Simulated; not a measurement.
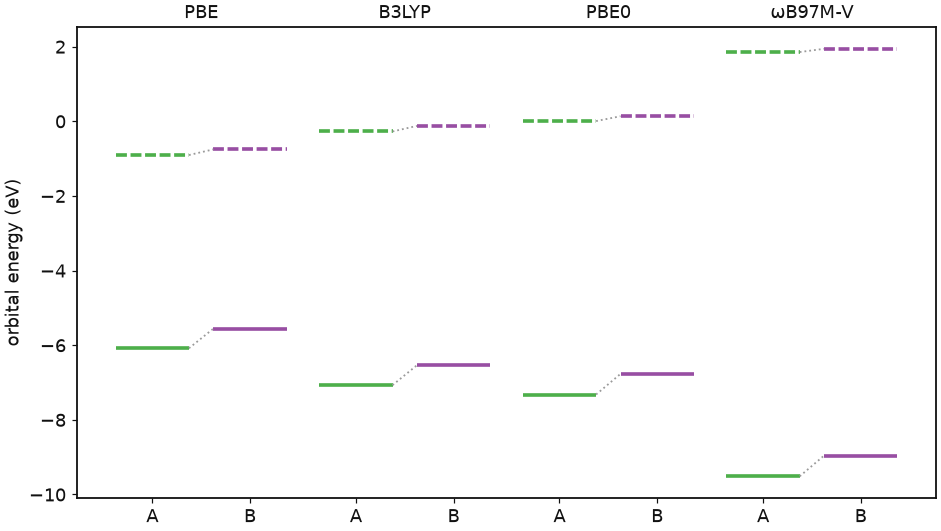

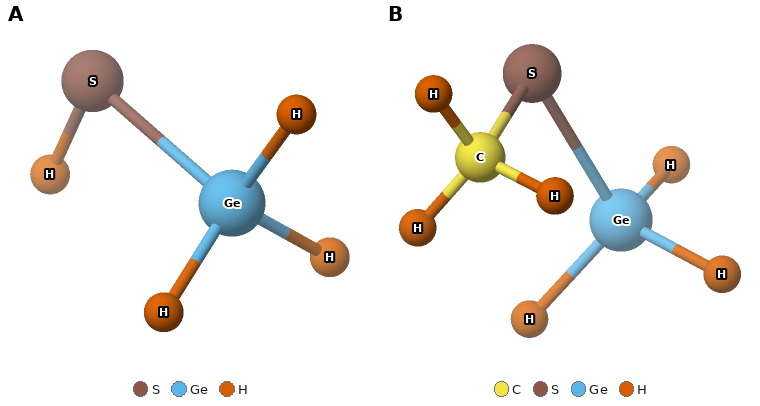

One change: A, GeH₄S (SMILES [SH][GeH3]), becomes B, CH₆GeS (SMILES C[S][GeH3]). H on S is replaced by CH₃. HOMO (solid) and LUMO (dashed) computed in def2-TZVPP at PBE0-D4/def2-TZVP geometries, both minima by their frequencies, gas phase. Empty levels above zero depend strongly on the basis.

Q: What does the change do to HOMO and LUMO?

A: PBE: the HOMO rises by 0.53 eV, the LUMO rises by 0.15 eV, and the separation goes from 5.18 to 4.80 eV. B3LYP: the HOMO rises by 0.53 eV, the LUMO rises by 0.15 eV, and the separation goes from 6.80 to 6.41 eV. PBE0: the HOMO rises by 0.55 eV, the LUMO rises by 0.13 eV, and the separation goes from 7.33 to 6.90 eV. ωB97M-V: the HOMO rises by 0.56 eV, the LUMO rises by 0.09 eV, and the separation goes from 11.37 to 10.90 eV.

Q: Do the functionals agree on the effect?

A: They agree on the direction for both levels; the HOMO shift lies between 0.53 and 0.56 eV and the LUMO shift between 0.09 and 0.15 eV, while the separations themselves differ by up to 6.2 eV between functionals.
